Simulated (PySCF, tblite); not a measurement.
# BH₅O₃Ti, a small molecule taken as a stand-in for a surface group (titanium hydroxide): NMR shifts, core binding energies and electronic excitations, part 2 of 2

tblite 0.8.0 and PySCF 2.14.0. Atoms count from 0, parts from 1.

### Step 5. Core holes by ΔSCF: SCAN, X2C

The job: settings as JSON, then the geometry in Å.

```
{"job": {"kind": "xps", "holes": 5}, "charge": 0, "multiplicity": 1}
O     -1.625939     0.941226     0.732040
Ti    -0.493025    -0.286480     0.125781
O      0.481733    -1.179880     1.323657
O     -1.002616    -1.149484    -1.342543
B      1.315342     0.869656    -0.474308
H     -1.695954     1.507783     1.504568
H      1.041425    -1.961207     1.311183
H     -1.713903    -1.085849    -1.984992
H      2.107808     0.414321    -1.273652
H      1.626574     1.904350     0.079653
```

Method: delta-SCF UKS SCAN, pcX-2 on the ionised atom, pcseg-1 elsewhere, spin-free X2C.

Log:

```text
ground state, core basis on atom 0 (O), 143 functions
  cycle   1  E = -1106.56647103  |g| = 1.43e+00
  cycle   2  E = -1096.96011031  |g| = 7.08e+00
  cycle   3  E = -1106.68723668  |g| = 1.08e+00
  cycle   4  E = -1106.81334090  |g| = 7.20e-01
  cycle   5  E = -1106.94232907  |g| = 1.76e-01
  cycle   6  E = -1106.94873595  |g| = 7.81e-02
  cycle   7  E = -1106.94976324  |g| = 4.50e-02
  cycle   8  E = -1106.95022669  |g| = 3.65e-03
  cycle   9  E = -1106.95023094  |g| = 2.71e-03
  cycle  10  E = -1106.95023101  |g| = 1.45e-03
  cycle  11  E = -1106.95023061  |g| = 1.74e-04
  E(ground) = -1106.86443626 Eh
hole in O 1s of atom 0
  cycle   1  E = -1086.34778377  |g| = 2.23e+00
  cycle   2  E = -1084.30063910  |g| = 2.62e+00
  cycle   3  E = -1086.66612142  |g| = 9.67e-01
  cycle   4  E = -1083.93702300  |g| = 3.11e+00
  cycle   5  E = -1087.04466970  |g| = 5.75e-01
  cycle   6  E = -1087.17771431  |g| = 1.28e-01
  cycle   7  E = -1087.17995371  |g| = 1.03e-01
  cycle   8  E = -1087.18529356  |g| = 3.76e-02
  cycle   9  E = -1087.18588688  |g| = 1.53e-02
  cycle  10  E = -1087.18596736  |g| = 7.37e-03
  cycle  11  E = -1087.18599808  |g| = 1.29e-03
  cycle  12  E = -1087.18599956  |g| = 2.00e-04
  E(ion) = -1087.10237309 Eh   <S^2> = 0.7621   hole on atom = 1.000   binding energy = 537.753 eV
ground state, core basis on atom 2 (O), 143 functions
  cycle   1  E = -1106.94718037  |g| = 1.40e-01
  cycle   2  E = -1106.93394285  |g| = 2.74e-01
  cycle   3  E = -1106.94866100  |g| = 5.57e-02
  cycle   4  E = -1106.94844913  |g| = 6.00e-02
  cycle   5  E = -1106.94936550  |g| = 9.81e-03
  cycle   6  E = -1106.94938165  |g| = 3.12e-03
  cycle   7  E = -1106.94938342  |g| = 9.30e-04
  cycle   8  E = -1106.94938349  |g| = 2.44e-04
  E(ground) = -1106.86411756 Eh
hole in O 1s of atom 2
  cycle   1  E = -1086.33891140  |g| = 2.23e+00
  cycle   2  E = -1084.34779944  |g| = 2.62e+00
  cycle   3  E = -1086.67202421  |g| = 9.97e-01
  cycle   4  E = -1084.56582422  |g| = 2.79e+00
  cycle   5  E = -1087.11780179  |g| = 3.94e-01
  cycle   6  E = -1087.16965690  |g| = 1.34e-01
  cycle   7  E = -1087.17691883  |g| = 6.48e-02
  cycle   8  E = -1087.17891613  |g| = 3.05e-02
  cycle   9  E = -1087.17939723  |g| = 1.00e-02
  cycle  10  E = -1087.17943167  |g| = 5.95e-03
  cycle  11  E = -1087.17945010  |g| = 9.34e-04
  cycle  12  E = -1087.17944848  |g| = 1.74e-04
  E(ion) = -1087.09746757 Eh   <S^2> = 0.7625   hole on atom = 1.000   binding energy = 537.878 eV
ground state, core basis on atom 3 (O), 143 functions
  cycle   1  E = -1106.94775560  |g| = 1.42e-01
  cycle   2  E = -1106.93324434  |g| = 2.83e-01
  cycle   3  E = -1106.94913792  |g| = 6.25e-02
  cycle   4  E = -1106.94853006  |g| = 7.86e-02
  cycle   5  E = -1106.95007244  |g| = 5.72e-03
  cycle   6  E = -1106.95007519  |g| = 2.99e-03
  cycle   7  E = -1106.95007880  |g| = 7.94e-04
  cycle   8  E = -1106.95007852  |g| = 3.17e-04
  E(ground) = -1106.86430017 Eh
hole in O 1s of atom 3
  cycle   1  E = -1086.34800594  |g| = 2.23e+00
  cycle   2  E = -1084.25839898  |g| = 2.61e+00
  cycle   3  E = -1086.67114966  |g| = 9.69e-01
  cycle   4  E = -1084.39798805  |g| = 2.87e+00
  cycle   5  E = -1087.10130241  |g| = 4.40e-01
  cycle   6  E = -1087.17952633  |g| = 1.09e-01
  cycle   7  E = -1087.18260112  |g| = 7.46e-02
  cycle   8  E = -1087.18524240  |g| = 3.55e-02
  cycle   9  E = -1087.18590329  |g| = 1.13e-02
  cycle  10  E = -1087.18592872  |g| = 7.19e-03
  cycle  11  E = -1087.18595747  |g| = 1.15e-03
  cycle  12  E = -1087.18595837  |g| = 1.65e-04
  E(ion) = -1087.10226600 Eh   <S^2> = 0.7621   hole on atom = 1.000   binding energy = 537.752 eV
ground state, core basis on atom 4 (B), 143 functions
  cycle   1  E = -1106.90774852  |g| = 9.65e-02
  cycle   2  E = -1106.89993116  |g| = 2.10e-01
  cycle   3  E = -1106.90869350  |g| = 4.66e-02
  cycle   4  E = -1106.90886036  |g| = 3.84e-02
  cycle   5  E = -1106.90924710  |g| = 9.49e-03
  cycle   6  E = -1106.90926740  |g| = 1.50e-03
  cycle   7  E = -1106.90926685  |g| = 3.75e-04
  E(ground) = -1106.82927814 Eh
hole in B 1s of atom 4
  cycle   1  E = -1099.30798828  |g| = 1.15e+00
  cycle   2  E = -1096.94911657  |g| = 2.09e+00
  cycle   3  E = -1099.38152165  |g| = 8.44e-01
  cycle   4  E = -1099.55636524  |g| = 6.20e-01
  cycle   5  E = -1099.66565377  |g| = 3.19e-01
  cycle   6  E = -1099.70981668  |g| = 2.01e-01
  cycle   7  E = -1099.72205852  |g| = 1.21e-01
  cycle   8  E = -1099.72889456  |g| = 2.86e-02
  cycle   9  E = -1099.72927962  |g| = 4.56e-03
  cycle  10  E = -1099.72929388  |g| = 3.16e-03
[... 30 cycles left out ...]
  cycle  41  E = -1099.72948377  |g| = 4.83e-03
  cycle  42  E = -1099.72949252  |g| = 5.21e-03
  cycle  43  E = -1099.72948937  |g| = 5.02e-03
  cycle  44  E = -1099.72935248  |g| = 2.92e-03
  cycle  45  E = -1099.72938667  |g| = 3.55e-03
  cycle  46  E = -1099.72936160  |g| = 2.73e-03
  cycle  47  E = -1099.72938609  |g| = 2.39e-03
  cycle  48  E = -1099.72939090  |g| = 2.42e-03
  cycle  49  E = -1099.72938435  |g| = 2.36e-03
  cycle  50  E = -1099.72930723  |g| = 2.14e-03
hole again with damping 0.5
  cycle   1  E = -1099.30798828  |g| = 1.15e+00
  cycle   2  E = -1096.94911657  |g| = 2.09e+00
  cycle   3  E = -1097.04559711  |g| = 1.98e+00
  cycle   4  E = -1097.10519140  |g| = 1.91e+00
  cycle   5  E = -1091.96711598  |g| = 3.77e+00
  cycle   6  E = -1096.66908089  |g| = 2.17e+00
  cycle   7  E = -1099.47845337  |g| = 7.30e-01
  cycle   8  E = -1098.98978112  |g| = 1.39e+00
  cycle   9  E = -1099.69483817  |g| = 2.54e-01
  cycle  10  E = -1099.72404978  |g| = 1.06e-01
[... 60 cycles left out ...]
  cycle  71  E = -1099.72942205  |g| = 5.84e-03
  cycle  72  E = -1099.72940784  |g| = 5.51e-03
  cycle  73  E = -1099.72941916  |g| = 5.72e-03
  cycle  74  E = -1099.72939466  |g| = 5.38e-03
  cycle  75  E = -1099.72938113  |g| = 5.26e-03
  cycle  76  E = -1099.72934140  |g| = 3.86e-03
  cycle  77  E = -1099.72932363  |g| = 4.54e-03
  cycle  78  E = -1099.72908873  |g| = 8.56e-03
  cycle  79  E = -1099.72906592  |g| = 8.00e-03
  cycle  80  E = -1099.72912576  |g| = 6.75e-03
hole again, all orbitals by overlap
  cycle   1  E = -1099.30798828  |g| = 1.15e+00
  cycle   2  E = -1099.22451675  |g| = 9.73e-01
  cycle   3  E = -1099.65638684  |g| = 3.85e-01
  cycle   4  E = -1099.43905452  |g| = 8.50e-01
  cycle   5  E = -1099.34713700  |g| = 8.33e-01
  cycle   6  E = -1093.48102382  |g| = 3.75e+00
  cycle   7  E = -1097.98913168  |g| = 2.12e+00
  cycle   8  E = -1099.70078231  |g| = 2.29e-01
  cycle   9  E = -1099.67331117  |g| = 3.32e-01
  cycle  10  E = -1099.72576240  |g| = 8.28e-02
[... 60 cycles left out ...]
  cycle  71  E = -1099.72917643  |g| = 5.52e-03
  cycle  72  E = -1099.72923774  |g| = 4.14e-03
  cycle  73  E = -1099.72924565  |g| = 1.73e-03
  cycle  74  E = -1099.72924730  |g| = 2.82e-03
  cycle  75  E = -1099.72918606  |g| = 3.84e-03
  cycle  76  E = -1099.72923246  |g| = 3.21e-03
  cycle  77  E = -1099.72932888  |g| = 2.79e-03
  cycle  78  E = -1099.72936270  |g| = 2.52e-03
  cycle  79  E = -1099.72940250  |g| = 3.49e-03
  cycle  80  E = -1099.72940351  |g| = 3.70e-03
  E(ion) = -1099.64770563 Eh   <S^2> = 0.8096   hole on atom = 1.000   binding energy = 195.421 eV
```

It took 46 s on 1 thread of Intel Xeon 6975P-C, shared host; peak memory 0.56 GiB.

**What went wrong.** The run did not converge. Numbers from the part that failed are no properties of the molecule.

### Step 6. TDDFT and polarisability: CAM-B3LYP/def2-SVPD

Same as in step 5 but for these lines:

```diff
@@ -1,2 +1,2 @@
-{"job": {"kind": "xps", "holes": 5}, "charge": 0, "multiplicity": 1}
+{"job": {"kind": "uv", "xc": "CAM-B3LYP", "basis": "def2-SVPD", "nstates": 6, "ntriplets": 2, "ip": true}, "charge": 0, "multiplicity": 1}
 O     -1.625939     0.941226     0.732040
```

Level: TDDFT CAM-B3LYP/def2-SVPD, vertical, gas phase, core orbitals frozen in the response.

Log:

```text
coarse grid: 40536 points
cycle   1  E = -1102.3729719862  dE =  1.095e-01  |g| = 1.384e+00  |ddm| = 3.725e+00
cycle   2  E = -1099.4173207020  dE =  2.956e+00  |g| = 4.577e+00  |ddm| = 5.523e+00
cycle   3  E = -1102.6982319231  dE = -3.281e+00  |g| = 5.769e-01  |ddm| = 4.781e+00
cycle   4  E = -1102.7545588425  dE = -5.633e-02  |g| = 2.306e-01  |ddm| = 1.307e+00
cycle   5  E = -1102.7675446803  dE = -1.299e-02  |g| = 3.036e-02  |ddm| = 5.046e-01
cycle   6  E = -1102.7678331434  dE = -2.885e-04  |g| = 8.138e-03  |ddm| = 8.225e-02
cycle   7  E = -1102.7678660587  dE = -3.292e-05  |g| = 1.874e-03  |ddm| = 2.356e-02
cycle   8  E = -1102.7678681213  dE = -2.063e-06  |g| = 1.406e-03  |ddm| = 6.699e-03
final grid: 84952 points
cycle   9  E = -1102.7678619599  dE =  3.106e-07  |g| = 2.270e-03  |ddm| = 4.669e-03
cycle  10  E = -1102.7678604146  dE =  1.545e-06  |g| = 3.706e-03  |ddm| = 4.232e-03
cycle  11  E = -1102.7678629497  dE = -2.535e-06  |g| = 1.230e-04  |ddm| = 2.756e-03
cycle  12  E = -1102.7678629546  dE = -4.942e-09  |g| = 9.003e-05  |ddm| = 3.540e-04
cycle  13  E = -1102.7678629591  dE = -4.461e-09  |g| = 2.900e-05  |ddm| = 2.804e-04
cycle  14  E = -1102.7678629595  dE = -4.309e-10  |g| = 9.306e-06  |ddm| = 7.134e-05
converged SCF energy = -1102.7678629595

Static polarisability (au): isotropic 66.822, principal 60.031 64.321 76.112

Singlet excitations
state   eV       nm        f      main configurations
  1   2.8754    431.2   0.00349   H->L 0.94
  2   3.5684    347.5   0.00201   H->L+1 0.96
  3   4.0484    306.3   0.00069   H->L+3 0.68, H->L+2 0.13
  4   4.7579    260.6   0.00479   H->L+5 0.57, H->L+7 0.28
  5   4.8354    256.4   0.00767   H->L+4 0.57, H->L+8 0.21
  6   5.4922    225.7   0.00041   H-1->L 0.83, H-5->L 0.10

Triplet excitations (Tamm-Dancoff, eV): 2.0829 3.1310
Vertical ionisation energy (delta-SCF) = 8.9509 eV
Vertical electron affinity (delta-SCF) = 0.2727 eV
```

It took 39 s on 1 thread of Intel Xeon 6975P-C, shared host; peak memory 0.85 GiB.

The orbitals next to the gap, with their largest atomic shares:

```csv
orbital,eV,atoms
HOMO−3,-11.18,"O3 54 %, O0 28 %, Ti1 9 %"
HOMO−2,-10.92,"O0 33 %, O3 31 %, O2 25 %"
HOMO−1,-10.65,"B4 34 %, H8 17 %, H9 17 %"
HOMO,-8.22,"B4 42 %, Ti1 38 %, H8 7 %"
LUMO,-0.93,"B4 42 %, Ti1 29 %, O2 8 %"
LUMO+1,0.19,"Ti1 78 %, O0 8 %, O3 7 %"
LUMO+2,0.28,"Ti1 65 %, O2 8 %, O3 5 %"
```

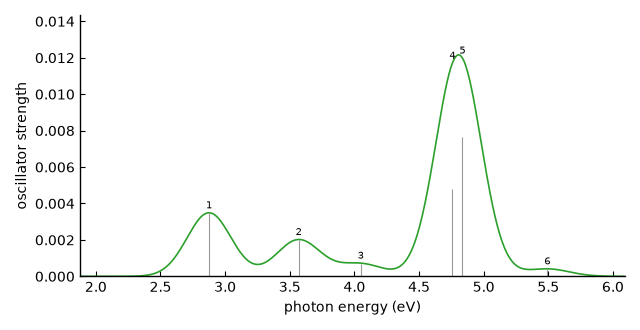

Absorption spectrum from the 6 singlet states computed; above the last one it falls off for lack of states. Lines are broadened to a width of 0.40 eV (Gaussian).

Further results of this job:

```csv
property,computed
dipole moment (D),1.10
polarisability (Å³),9.90
HOMO–LUMO gap (eV),7.29
−ε(HOMO) (eV),8.22
```

### Step 7. Results

What follows sums up all 2 parts.

```
                                        quantity                                              value
                                     point group                                                 C1
            rotational constants (main isotopes)                               3.38, 3.18, 2.84 GHz
      $^{1}$H shifts against TMS (PBE0/pcSseg-2)                 11.38, 11.36, 7.46, 7.13, 6.90 ppm
     $^{17}$O shifts against H2O (PBE0/pcSseg-2)                            333.7, 319.1, 317.8 ppm
$^{11}$B shifts against BF3·OEt2 (PBE0/pcSseg-2)                                          142.8 ppm
                shieldings of Ti (PBE0/pcSseg-2)                                     Ti1 -577.7 ppm
            lowest singlet (CAM-B3LYP/def2-SVPD)                        2.88 eV (431 nm), f = 0.003
        brightest single state of those computed                        state 5, 4.84 eV, f = 0.008
                                  lowest triplet                                            2.08 eV
               vertical ionisation energy (ΔSCF)                                            8.95 eV
               vertical electron affinity (ΔSCF)                                            0.27 eV
                                            runs  5, of which 1 failed and 0 ended on unsound input
```

In words: The optimisation took 14 steps and gained 0.424 eV; among the close pairs (by a distance rule), O0–Ti1 changed most, from 1.695 to 1.777 Å (PBE0/def2-SVP). At PBE0/pcSseg-2: Shielding is most anisotropic at Ti1 (span 791 ppm, paramagnetic term -2185 ppm). The first singlet state (HOMO→LUMO 0.94) lies at 2.88 eV and is weak; of the 6 states computed, the strongest absorption comes from state 5 at 4.84 eV. The lowest triplet lies 0.79 eV below the lowest singlet (triplets in Tamm-Dancoff, singlets in full TDDFT). The orbital energy would give 8.22 eV for ionisation, ΔSCF gives 8.95 eV.
